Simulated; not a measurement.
**Zn4SiN: a trial structure relaxed**

Where does this trial cell of Zn4SiN go when cell and atoms are let free?

Method: DFT PBE, scalar-relativistic, plane waves, PAW.

1 further run of the same task is left out (it didn't finish).

## (1) The structure to begin with

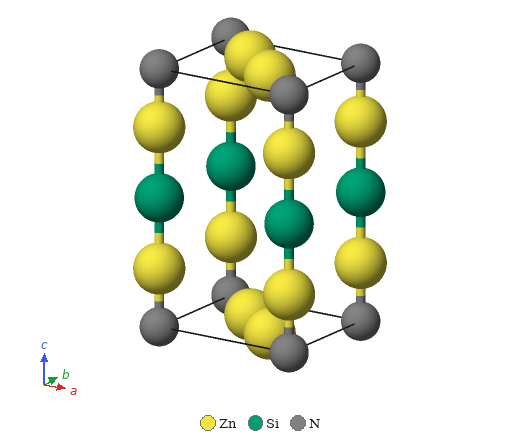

The starting structure, seen slightly off an axis (zinc yellow, silicon teal, nitrogen grey). Atoms on the faces are drawn again on the opposite ones.

Structure file:

```cif
data_structure
_symmetry_space_group_name_H-M 'P6/mmm'
_symmetry_Int_Tables_number 191
_cell_length_a 4.2014
_cell_length_b 4.2014
_cell_length_c 5.3786
_cell_angle_alpha 90.000
_cell_angle_beta 90.000
_cell_angle_gamma 120.000
_cell_volume 82.22
loop_
_atom_site_label
_atom_site_type_symbol
_atom_site_symmetry_multiplicity
_atom_site_Wyckoff_symbol
_atom_site_fract_x
_atom_site_fract_y
_atom_site_fract_z
_atom_site_occupancy
Zn1 Zn 2 c 0.33333 0.66667 0.00000 1
Zn2 Zn 2 e 0.00000 0.00000 0.22605 1
Si1 Si 1 b 0.00000 0.00000 0.50000 1
N1 N 1 a 0.00000 0.00000 0.00000 1
```

Recipe of the guess: random cell by space group and Wyckoff sites (P6/mmm, No. 191). The dimensions are guesses.

## (2) Probe: one point on a coarse mesh

The input, input.yaml:

```yaml
crystal:
  lattice:
    - [4.2013877, 0.0, 0.0]
    - [-2.10069385, 3.63850848, 0.0]
    - [0.0, 0.0, 5.37856479]
  atoms:
    - { symbol: Zn, position: [0.33333333, 0.66666667, 0.0] }
    - { symbol: Zn, position: [0.66666667, 0.33333333, 0.0] }
    - { symbol: Zn, position: [0.0, 0.0, 0.22604637] }
    - { symbol: Zn, position: [0.0, 0.0, 0.77395363] }
    - { symbol: Si, position: [0.0, 0.0, 0.5] }
    - { symbol: "N", position: [0.0, 0.0, 0.0] }
basis:
  ecutwfc: 420
kpoints:
  mp_grid: { grid: [6, 6, 4] }
hamiltonian:
  xc: pbe
scf:
  occupations: { method: gaussian, width: 0.1 }
  lower_state_search: "off"
output:
  forces: true
  stress: true
  eigenvalues: true
```

Launch:

```
dft run input.yaml --threads 1 --pin off --max-ram 2560MiB --backend cpu --events-out ev --progress --plain --runs-dir out
```

Output, cut to the lines that bear on the results:

```text
Warning: RAYON_NUM_THREADS=1 ignored (pool sized by the plan → 1); use --threads N
[...]
Pseudopotentials: kind: paw
Pseudopotential: Zn, paw, valence charge 12, recommended cutoff 420 eV (normal), Zn.paw
Pseudopotential: Si, paw, valence charge 4, recommended cutoff 420 eV (normal), Si.paw
Pseudopotential: N, paw, valence charge 5, recommended cutoff 420 eV (normal), N.paw
Functional definition: PBE
[...]
Crystal: 6 atoms, lattice volume = 82.221 Å³
Basis set: ecut = 420 eV, 1583 PW (Γ), exchange–correlation on 60×60×72 points (8 copies of the dense FFT grid, shifted against one another)
Bands: 35, of which v1, the nominal top of the filled ones, is band 29 counted from 1 (28 counted from 0)
Symmetry: 24 space group operations
[...]
SCF converged after 12 iterations
Free energy (F): -14242.580274 eV
[...]
E sigma→0 (E₀):  -14242.556835 eV
Entropy (-TS):   -0.046878 eV (-7.813 meV/atom)
Fermi energy:    10.430330 eV
[...]
--- Forces (eV/Å), atoms counted from 1 ---
  atom   1  Zn     0.00000000    -0.00000000     0.00000000
  atom   2  Zn    -0.00000000     0.00000000    -0.00000000
  atom   3  Zn    -0.00000000     0.00000000    25.41869381
  atom   4  Zn     0.00000000     0.00000000   -25.41869381
  atom   5  Si     0.00000000    -0.00000000    -0.00000000
  atom   6  N     -0.00000000     0.00000000    -0.00000000
[...]
--- Stress (GPa, compression-positive) ---
       28.096357       0.000000      -0.000000
       -0.000000      28.096357      -0.000000
       -0.000000      -0.000000     587.648319
  P = ⅓ Tr σ = 214.6137 GPa (2146.137 kbar)
--- Band table (eV; the first three rows and the last of 21) ---
[...]
```

Run time: 2.8 s. Hardware: 1 thread of Intel Xeon 6975P-C (Granite Rapids), shared host; peak memory 0.41 GiB.

Read-out: pressure 214.6 GPa, largest force 25.42 eV/Å, gap on this mesh none (metal). A guess like this is first relaxed loosely on the coarse mesh.

## (3) Spin check on a coarse mesh

Changes to input.yaml since step 2:

```diff
@@ -11,3 +11,3 @@
     - { symbol: Si, position: [0.0, 0.0, 0.5] }
-    - { symbol: "N", position: [0.0, 0.0, 0.0] }
+    - { symbol: "N", position: [0.0, 0.0, 0.0], spin: 1.0 }
 basis:
@@ -25 +25,4 @@
   eigenvalues: true
+  populations: true
+magnetization:
+  spin_polarized: true
```

Launch:

```
dft run input.yaml --threads 1 --pin off --max-ram 2560MiB --backend cpu --events-out ev --progress --plain --runs-dir out
```

Output, cut to the lines that bear on the results:

```text
[...]
SCF converged after 17 iterations
Magnetization: 1.0470 μB (29.0235 up, 27.9765 down)
Absolute magnetization: 1.0494 μB (∫|ρ↑−ρ↓|, with the PAW one-centre terms)
Spin contamination: 0.0103 ħ² per cell (⟨S²⟩ above its minimum at these occupations)
[...]
       -0.000000      -0.000000     585.242528
  P = ⅓ Tr σ = 214.1910 GPa (2141.910 kbar)
--- Band table (eV; the first three rows and the last of 42) ---
[...]
--- Löwdin populations: 6 sites ---
  site symbol       q [e]    m [muB]
     0     Zn     11.3430     0.2201
     1     Zn     11.3430     0.2201
     2     Zn     10.5381     0.0390
     3     Zn     10.5381     0.0390
     4     Si      5.3328     0.1372
     5      N      6.7352     0.3607
  spilling = 0.020524 (of n_electrons = 57.000000)
```

Run time: 7.6 s. Hardware: 1 thread of Intel Xeon 6975P-C (Granite Rapids), shared host; peak memory 0.47 GiB.

Per atom:

| atom | moment in the atom's sphere (μB) | Löwdin electrons |
| --- | --- | --- |
| Zn1 | 0.10 | 11.34 |
| Zn2 | 0.10 | 11.34 |
| Zn3 | 0.04 | 10.54 |
| Zn4 | 0.04 | 10.54 |
| Si5 | 0.02 | 5.33 |
| N6 | 0.21 | 6.74 |

The Löwdin counts miss 1.17 of the 57 electrons, which the atomic orbitals do not span, so they are no charges.

The same cell is solved with trial moments on N. The largest site moment that stays is 0.21 μB and the cell's total 1.05 μB. The workflow keeps spin only above 0.25 μB on a site, so the next run goes without spin, although a moment survived, so a magnetic state may lie a little lower.

## (4) Rough relaxation on the coarse mesh

Changes to input.yaml since step 3:

```diff
@@ -11,3 +11,3 @@
     - { symbol: Si, position: [0.0, 0.0, 0.5] }
-    - { symbol: "N", position: [0.0, 0.0, 0.0], spin: 1.0 }
+    - { symbol: "N", position: [0.0, 0.0, 0.0] }
 basis:
@@ -25,4 +25,6 @@
   eigenvalues: true
-  populations: true
-magnetization:
-  spin_polarized: true
+relax:
+  adjacent_minimum: "off"
+  f_tol: 0.04
+  max_steps: 70
+  cell: { stress_tol: 0.4 }
```

Launch:

```
dft run input.yaml --threads 1 --pin off --max-ram 2560MiB --backend cpu --events-out ev --progress --plain --runs-dir out
```

Output:

```text
Warning: RAYON_NUM_THREADS=1 ignored (pool sized by the plan → 1); use --threads N
Engine: dft, x86_64-unknown-linux-gnu
[... 5 set-up lines as earlier in the session ...]
  parameter kappa = 0.804
  parameter beta = 0.06672455060314922
  exchange = pbe_x(kappa = kappa, mu = beta*pi^2/3)
  correlation = pbe_c(beta = beta)
Crystal: 6 atoms, lattice volume = 82.221 Å³
Basis set: ecut = 420 eV, 1583 PW (Γ), exchange–correlation on 60×60×72 points (8 copies of the dense FFT grid, shifted against one another)
Bands: 35, of which v1, the nominal top of the filled ones, is band 29 counted from 1 (28 counted from 0)
[... 1 set-up line as earlier in the session ...]
Space group: P6/mmm (ITA 191), of the structure as read, at distance tolerance 4.3e-5 Å
k-points: 21 of 144
Non-local potential: Zn, projectors of the file, l = 0: 2, l = 1: 2, l = 2: 3, l = 3: 1
Non-local potential: Si, projectors of the file, l = 0: 2, l = 1: 2, l = 2: 2
Non-local potential: N, projectors of the file, l = 0: 2, l = 1: 2, l = 2: 1
PAW form: soft (Blöchl's): semilocal exchange-correlation on the pseudo side does not see the compensation charge
PAW one-centre angular grid: Zn, 590 points (default); XC on 64 Gauss nodes
PAW one-centre angular grid: Si, 110 points (default); XC on 64 Gauss nodes
PAW one-centre angular grid: N, 110 points (default); XC on 64 Gauss nodes
Initial density: superposition of atomic densities (neutral atoms: chi_scale 0, normalization atom), corrected by the library's trained network
Initial wavefunctions: pseudopotential atomic-orbital guess
Functional: x = pbe(κ = 0.804, μ = 0.2195149727645171), c = pbe(β = 0.06672455060314922)
SCF iter   1: F=—  HF=-14242.878787 eV  |F-HF|=—  |Δ(HF+E_count)|=         —  Δρ=3.49e-2  dr2=1.77e0  ethr=1.77e-3  ⟨swp⟩=7.2  Hψ=3621  notcnv=0
preconditioner: auto → LDOS  [metal: Δε(μ)=0.036 eV  Ē_g=12.509 eV  σ=0.100 eV  W_gap=0.20  n_scr=22 (ndim 8)  ℏωp=30.9 eV  f_vac=0.035  D(μ)=5.64/eV (n_scr^D=60)  β→1.0]
SCF iter   2: F=—  HF=-14242.633899 eV  |F-HF|=—  |Δ(HF+E_count)|=   2.45e-1  Δρ=2.09e-2  dr2=3.24e-1  ethr=1.77e-3  ⟨swp⟩=2.0  Hψ=1586  notcnv=0  defer=31
SCF iter   3: F=—  HF=-14242.616336 eV  |F-HF|=—  |Δ(HF+E_count)|=   1.76e-2  Δρ=1.43e-2  dr2=2.00e-1  ethr=5.69e-4  ⟨swp⟩=3.0  Hψ=1393  notcnv=0  defer=31
SCF iter   4: F=—  HF=-14242.597263 eV  |F-HF|=—  |Δ(HF+E_count)|=   1.91e-2  Δρ=1.09e-2  dr2=9.46e-2  ethr=3.50e-4  ⟨swp⟩=2.0  Hψ=1408  notcnv=0  defer=31
SCF iter   5: F=—  HF=-14242.586316 eV  |F-HF|=—  |Δ(HF+E_count)|=   1.09e-2  Δρ=5.08e-3  dr2=1.78e-2  ethr=1.66e-4  ⟨swp⟩=2.0  Hψ=1464  notcnv=0  defer=32
SCF iter   6: F=—  HF=-14242.581052 eV  |F-HF|=—  |Δ(HF+E_count)|=   5.26e-3  Δρ=1.70e-3  dr2=1.50e-3  ethr=3.12e-5  ⟨swp⟩=2.0  Hψ=1314  notcnv=0  defer=32
SCF iter   7: F=—  HF=-14242.580888 eV  |F-HF|=—  |Δ(HF+E_count)|=   1.63e-4  Δρ=9.60e-4  dr2=8.59e-4  ethr=2.63e-6  ⟨swp⟩=2.1  Hψ=1320  notcnv=0  defer=32
SCF iter   8: F=—  HF=-14242.580757 eV  |F-HF|=—  |Δ(HF+E_count)|=   1.31e-4  Δρ=2.04e-4  dr2=6.40e-5  ethr=1.51e-6  ⟨swp⟩=2.0  Hψ=1003  notcnv=0  defer=32
SCF iter   9: F=—  HF=-14242.580274 eV  |F-HF|=—  |Δ(HF+E_count)|=   4.83e-4  Δρ=5.18e-5  dr2=4.37e-6  ethr=1.12e-7  ⟨swp⟩=2.9  Hψ=1277  notcnv=0  defer=32
SCF iter  10: F=—  HF=-14242.580274 eV  |F-HF|=—  |Δ(HF+E_count)|=   8.38e-8  Δρ=3.98e-5  dr2=9.75e-7  ethr=7.67e-9  ⟨swp⟩=2.0  Hψ=1154  notcnv=0  defer=32
SCF iter  11: F=—  HF=-14242.580274 eV  |F-HF|=—  |Δ(HF+E_count)|=   2.21e-7  Δρ=1.48e-5  dr2=1.76e-7  ethr=1.71e-9  ⟨swp⟩=2.0  Hψ=924  notcnv=0  defer=32
SCF iter  12: F=-14242.580274 eV  HF=-14242.580274 eV  |F-HF|=2.06e-8  |Δ(HF+E_count)|=   8.89e-9  Δρ=5.07e-6  dr2=1.81e-8  ethr=1.75e-10  ⟨swp⟩=10.4  Hψ=3344  notcnv=0
SCF 1 converged in 12 iterations: F = -14242.580274 eV  dr2 = 1.81e-8
relax step   1: F+E_penalty+E_count = -14242.58027384 eV  Δ(F+E_penalty+E_count) = +0.000e0 eV  max|allowed force component| = 2.542e1 eV/Å  Δτ_max = 0.0000 Å  P = +214.614 GPa  Ω = 82.221 Å³  (12 SCF iters, dr2 threshold 1.00e-7 eV, accepted)
[... from here on, the SCF cycles and remarks between the steps are left out ...]
relax step   2: F+E_penalty+E_count = -14256.76796193 eV  Δ(F+E_penalty+E_count) = -1.419e1 eV  max|allowed force component| = 9.191e0 eV/Å  Δτ_max = 0.0285 Å  P = +162.025 GPa  Ω = 86.775 Å³  energy of the carried Pulay correction = -1.481e-2 eV  (11 SCF iters, dr2 threshold 6.00e-7 eV, accepted)
relax step   3: F+E_penalty+E_count = -14266.75469661 eV  Δ(F+E_penalty+E_count) = -9.987e0 eV  max|allowed force component| = 3.168e0 eV/Å  Δτ_max = 0.0093 Å  P = +120.033 GPa  Ω = 91.170 Å³  energy of the carried Pulay correction = -2.836e-2 eV  (9 SCF iters, dr2 threshold 6.00e-7 eV, accepted)
relax step   4: F+E_penalty+E_count = -14274.00345751 eV  Δ(F+E_penalty+E_count) = -7.249e0 eV  max|allowed force component| = 9.353e-1 eV/Å  Δτ_max = 0.0022 Å  P = +87.736 GPa  Ω = 95.674 Å³  energy of the carried Pulay correction = -4.156e-2 eV  (9 SCF iters, dr2 threshold 6.00e-7 eV, accepted)
relax step   5: F+E_penalty+E_count = -14279.25633142 eV  Δ(F+E_penalty+E_count) = -5.253e0 eV  max|allowed force component| = 1.893e-1 eV/Å  Δτ_max = 0.0009 Å  P = +62.701 GPa  Ω = 100.279 Å³  energy of the carried Pulay correction = -5.440e-2 eV  (9 SCF iters, dr2 threshold 6.00e-7 eV, accepted)
relax step   6: F+E_penalty+E_count = -14283.03516518 eV  Δ(F+E_penalty+E_count) = -3.779e0 eV  max|allowed force component| = 4.806e-1 eV/Å  Δτ_max = 0.0052 Å  P = +42.529 GPa  Ω = 105.148 Å³  energy of the carried Pulay correction = -6.729e-2 eV  (10 SCF iters, dr2 threshold 6.00e-7 eV, accepted)
relax step   7: F+E_penalty+E_count = -14285.52745418 eV  Δ(F+E_penalty+E_count) = -2.492e0 eV  max|allowed force component| = 3.114e-1 eV/Å  Δτ_max = 0.0005 Å  P = +26.266 GPa  Ω = 109.948 Å³  energy of the carried Pulay correction = -7.937e-2 eV  (9 SCF iters, dr2 threshold 6.00e-7 eV, accepted)
relax step   8: F+E_penalty+E_count = -14286.98567526 eV  Δ(F+E_penalty+E_count) = -1.458e0 eV  max|allowed force component| = 3.241e-1 eV/Å  Δτ_max = 0.0000 Å  P = +13.272 GPa  Ω = 114.025 Å³  energy of the carried Pulay correction = -8.917e-2 eV  (9 SCF iters, dr2 threshold 6.00e-7 eV, accepted)
relax step   9: F+E_penalty+E_count = -14287.60984691 eV  Δ(F+E_penalty+E_count) = -6.242e-1 eV  max|allowed force component| = 3.560e-1 eV/Å  Δτ_max = 0.0017 Å  P = +2.827 GPa  Ω = 117.039 Å³  energy of the carried Pulay correction = -9.617e-2 eV  (9 SCF iters, dr2 threshold 6.00e-7 eV, accepted)
relax step  10: F+E_penalty+E_count = -14287.68741358 eV  Δ(F+E_penalty+E_count) = -7.757e-2 eV  max|allowed force component| = 3.040e-1 eV/Å  Δτ_max = 0.0029 Å  P = -0.255 GPa  Ω = 116.649 Å³  energy of the carried Pulay correction = -9.528e-2 eV  (7 SCF iters, dr2 threshold 6.00e-7 eV, accepted)
relax step  11: F+E_penalty+E_count = -14287.69716298 eV  Δ(F+E_penalty+E_count) = -9.749e-3 eV  max|allowed force component| = 4.719e-2 eV/Å  Δτ_max = 0.0063 Å  P = -0.181 GPa  Ω = 115.740 Å³  energy of the carried Pulay correction = -9.318e-2 eV  (6 SCF iters, dr2 threshold 6.00e-7 eV, accepted)
relax step  12: F+E_penalty+E_count = -14287.69942322 eV  Δ(F+E_penalty+E_count) = -2.260e-3 eV  max|allowed force component| = 7.232e-3 eV/Å  Δτ_max = 0.0003 Å  P = +0.074 GPa  Ω = 115.126 Å³  energy of the carried Pulay correction = -9.176e-2 eV  (6 SCF iters, dr2 threshold 1.39e-7 eV, accepted)
relax step  13: F+E_penalty+E_count = -14289.61641644 eV  Δ(F+E_penalty+E_count) = -1.917e0 eV  max|allowed force component| = 6.581e-1 eV/Å  Δτ_max = 0.0000 Å  P = +12.637 GPa  Ω = 115.126 Å³  stress off target by 3.09e1 GPa  SCF on the basis re-selected at this cell (its energy is not comparable with the rows above)  (10 SCF iters)
relax step  14: F+E_penalty+E_count = -14290.21028465 eV  Δ(F+E_penalty+E_count) = -5.939e-1 eV  max|allowed force component| = 4.303e-1 eV/Å  Δτ_max = 0.0028 Å  P = +6.599 GPa  Ω = 120.234 Å³  energy of the carried Pulay correction = -5.176e-3 eV  (8 SCF iters, dr2 threshold 6.00e-7 eV, accepted)
relax step  15: F+E_penalty+E_count = -14290.48523195 eV  Δ(F+E_penalty+E_count) = -2.749e-1 eV  max|allowed force component| = 6.211e-2 eV/Å  Δτ_max = 0.0075 Å  P = +2.249 GPa  Ω = 124.794 Å³  energy of the carried Pulay correction = -1.102e-2 eV  (8 SCF iters, dr2 threshold 6.00e-7 eV, accepted)
relax step  16: F+E_penalty+E_count = -14290.52779237 eV  Δ(F+E_penalty+E_count) = -4.256e-2 eV  max|allowed force component| = 1.571e-2 eV/Å  Δτ_max = 0.0023 Å  P = -0.104 GPa  Ω = 127.950 Å³  energy of the carried Pulay correction = -1.585e-2 eV  (7 SCF iters, dr2 threshold 6.00e-7 eV, accepted)
relax step  17: F+E_penalty+E_count = -14290.54966185 eV  Δ(F+E_penalty+E_count) = -2.187e-2 eV  max|allowed force component| = 2.233e-2 eV/Å  Δτ_max = 0.0000 Å  P = -0.044 GPa  Ω = 127.950 Å³  stress off target by 1.97e-1 GPa  SCF on the basis re-selected at this cell (its energy is not comparable with the rows above)  (8 SCF iters)
basis re-selected at this cell: Δ(F+E_penalty+E_count) = -2.187e-2 eV, ΔP = +0.060 GPa vs the last step (what re-selecting the basis moved, of the pressure what is left beyond the Pulay correction that the steps carried, after the strain that the cell walked since its last selection, with what the two solves' SCF thresholds leave and, on support functions, any second-order correction that the steps lacked; it is no measure of the basis error at this ecutwfc). The dense FFT grid was sized anew with the basis: this SCF ran on 30×30×60 points, the steps before it on 30×30×54, so part of this shift can come from that change (see relax.cell in the input reference). This SCF's stress stands 1.97e-1 GPa from its target on what of the cell is left free (relax.cell.stress_tol is 4.00e-1 GPa) and its largest allowed force component is 2.23e-2 eV/Å (relax.f_tol is 4.00e-2 eV/Å): within both
SCF converged after 8 iterations
Free energy (F): -14290.549662 eV
Harris-Foulkes:  -14290.549662 eV  (|F-HF|=2.49e-9)
Internal energy: -14290.531350 eV  (E = F + TS)
E sigma→0 (E₀):  -14290.540506 eV
Entropy (-TS):   -0.018311 eV (-3.052 meV/atom)
Fermi energy:    5.718372 eV
--- Per-component energies (eV) ---
  E_band       = -83.655967
  E_kinetic    = 682.901846
  E_local      = -10851.386739  (includes V_loc(G=0)·N_el)
  E_nonlocal   = 2519.972835
  E_hartree    = 4741.042456
  E_xc         = -659.301815
  E_vxc        = -324.247272  (∫ρ·V_xc dr)
  E_paw        = -7941.298512  (= ΣΔE_a)
  E_vpaw       = -1592.977854  (= ΣTr[D̂ρ^β])
  E_aug_tail   = -0.001284  (compensation charges beyond the density's cutoff)
  E_ewald      = -2782.460138
  E_smearing   = -0.018311  (= −TS)
  E_closure    = -0.000000  (closes the sum)
  Σ components = -14290.549662   (vs F -14290.549662, Δ=0.00e0)
--- Forces (eV/Å), atoms counted from 1 ---
  atom   1  Zn     0.00000000     0.00000000    -0.00000000
  atom   2  Zn    -0.00000000    -0.00000000     0.00000000
  atom   3  Zn     0.00000000    -0.00000000     0.02232665
  atom   4  Zn    -0.00000000     0.00000000    -0.02232665
  atom   5  Si    -0.00000000     0.00000000     0.00000000
  atom   6  N      0.00000000     0.00000000     0.00000000
  max |Σ_I F_I| component: 6.94e-18 eV/Å
--- Stress (GPa, compression-positive) ---
       -0.164737      -0.000000      -0.000000
       -0.000000      -0.164737       0.000000
       -0.000000       0.000000       0.197469
  P = ⅓ Tr σ = -0.0440 GPa (-0.440 kbar)
--- Band table (eV; the first three rows and the last of 21) ---
  k-point 0: bands = ["-10.4057", "-3.0487", "-3.0355", "-2.9309", "-2.9309", "-2.4815", "-2.4815", "-2.4676", "-2.4676", "-2.3676", "-2.1113", "-2.1113", "-1.9297", "-1.9297", "-1.8709", "-1.8640", "-1.8640", "-1.8526", "-1.8526", "-1.8443", "-1.7882", "-1.7882", "-0.7590", "1.0657", "2.3227", "2.5640", "2.5640", "6.2952", "7.1787", "7.1787", "7.3614", "7.8719", "7.8719", "10.0802", "10.3763"]
[... 3 lines left out ...]
--- Relaxed structure (15 steps of the walk, 15 accepted, 2 SCFs on fresh bases) ---
  F+E_penalty+E_count = -14290.54966185 eV   max|allowed force component| = 2.233e-2 eV/Å   (the final SCF, on the basis selected at the relaxed cell)
  cell:  # Å, volume = 127.9497 Å³
    - [4.206183591782647, 6.507739752889374e-33, -1.0730762310235585e-32]
    - [-2.1030917958913236, 3.642661843465047, 8.749578288332281e-33]
    - [-1.254628659265092e-32, 5.002633261626634e-33, 8.350879218856768]
  atoms:
    - { symbol: Zn, position: [0.33333333333333337, 0.6666666666666667, -2.3517473228511575e-20] }
    - { symbol: Zn, position: [0.6666666666666667, 0.33333333333333337, -2.35174732285118e-20] }
    - { symbol: Zn, position: [2.627073991932738e-34, -8.84954410237114e-35, 0.2319046331104572] }
    - { symbol: Zn, position: [3.811643341985272e-34, 1.5796849752830726e-34, 0.7680953668895428] }
    - { symbol: Si, position: [-4.323423082756468e-34, -5.706715355734652e-35, 0.5] }
    - { symbol: N, position: [-6.103400911272414e-34, 4.4385563877936245e-35, -2.3517473228511888e-20] }
```

Run time: 59 s. Hardware: 1 thread of Intel Xeon 6975P-C (Granite Rapids), shared host; peak memory 0.48 GiB.

Step by step:

| step | E - E(step 1) (eV/cell) | largest force component (eV/Å) | pressure (GPa) | volume (Å³) |
| --- | --- | --- | --- | --- |
| 1 | 0.0000 | 25.4187 | 214.61 | 82.22 |
| 2 | -14.1877 | 9.1914 | 162.02 | 86.77 |
| 3 | -24.1744 | 3.1676 | 120.03 | 91.17 |
| 4 | -31.4232 | 0.9353 | 87.74 | 95.67 |
| 5 | -36.6761 | 0.1893 | 62.70 | 100.28 |
| 6 | -40.4549 | 0.4806 | 42.53 | 105.15 |
| 7 | -42.9472 | 0.3114 | 26.27 | 109.95 |
| 8 | -44.4054 | 0.3241 | 13.27 | 114.03 |
| 9 | -45.0296 | 0.3560 | 2.83 | 117.04 |
| 10 | -45.1071 | 0.3040 | -0.25 | 116.65 |
| 11 | -45.1169 | 0.0472 | -0.18 | 115.74 |
| 12 | -45.1191 | 0.0072 | 0.07 | 115.13 |
| 13 | -47.0361 | 0.6581 | 12.64 | 115.13 |
| 14 | -47.6300 | 0.4303 | 6.60 | 120.23 |
| 15 | -47.9050 | 0.0621 | 2.25 | 124.79 |
| 16 | -47.9475 | 0.0157 | -0.10 | 127.95 |
| 17 | -47.9694 | 0.0223 | -0.04 | 127.95 |

Step 1 is the start. Steps 13, 17 each repeat the geometry before them on a plane-wave basis chosen anew, so the energy can jump there without any move.

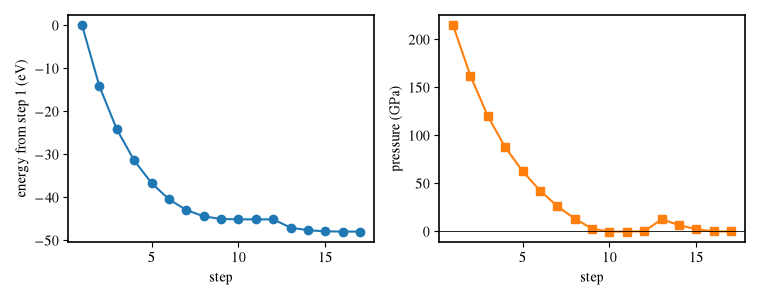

Energy and pressure along the relaxation.

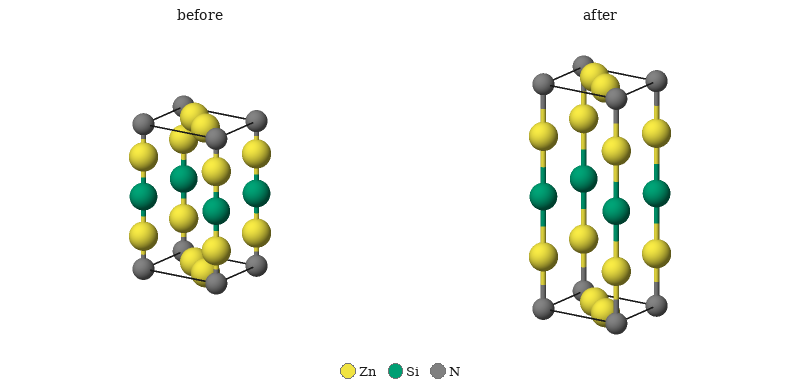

The structure before (left) and after (right) the relaxation, drawn at the same scale.

|  | before | after | change |
| --- | --- | --- | --- |
| a (Å) | 4.201 | 4.206 | +0.1 % |
| b (Å) | 4.201 | 4.206 | +0.1 % |
| c (Å) | 5.379 | 8.351 | +55.3 % |
| volume (Å³/atom) | 13.70 | 21.32 | +55.6 % |
| shortest distance (Å) | 1.216 | 1.937 | +59.3 % |
| space group (0.01 Å) | P6/mmm | P6/mmm | same |

The run keeps the 24 symmetry operations of the start, so it could not have lowered the symmetry.

[end of part 1 of 2]
